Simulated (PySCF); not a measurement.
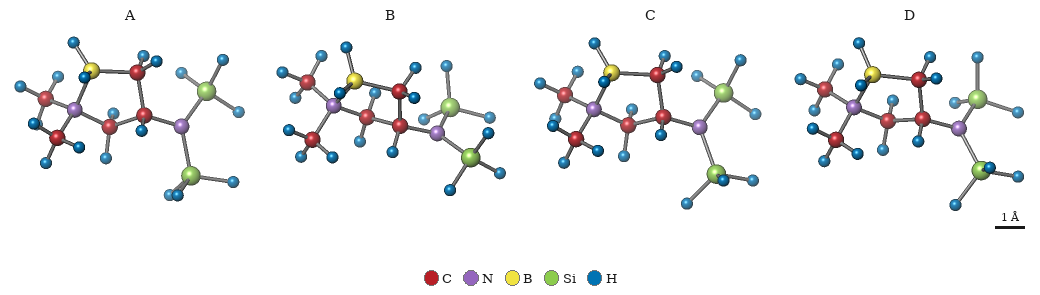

4 geometries from one relaxation of C$_{5}$H$_{19}$BN$_{2}$Si$_{2}$, in shuffled order. Style: ball-and-stick. Shown from a free direction.

The start comes from GFN2-xTB. Its atoms were then displaced at random by about 0.01 Å.

The calculation used PBE0-D3(BJ)/def2-SVP geometry optimisation, gas phase in PySCF 2.14.0, density-fitted response routines. 

### Order the frames from highest to lowest energy.

B, D, A, C. They are steps 0, 12, 17, 28, at +32.6 kJ/mol, +6.98 kJ/mol, +4.59 kJ/mol relative to the last. The largest move after the best rigid fit is that of an H atom, 1.88 Å. By element the largest moves are H 1.88 Å, Si 0.95 Å, C 0.70 Å, B 0.39 Å, N 0.25 Å. Some distances before and after: H–Si 1.447 → 1.498 Å, C–N 1.426 → 1.469 Å, C–H 1.122 → 1.097 Å, B–C 1.600 → 1.624 Å. Bond angles that change, for instance: N–Si–H 106.9° → 111.0°, H–Si–H 110.3° → 106.4°, N–Si–H 108.0° → 111.6°. Among other motions, torsion angles change about C–N by about 60°, N–Si by about 25°. After 28 geometry steps the energy has fallen by 32.6 kJ/mol.

The PBE0-D3(BJ)/def2-SVP geometry optimisation behind this (29 atoms in its input) took 12 min (wall time) on one thread of Intel Xeon 6975P-C, with a peak memory of 1.2 GiB. The host was shared, so the time is rough.
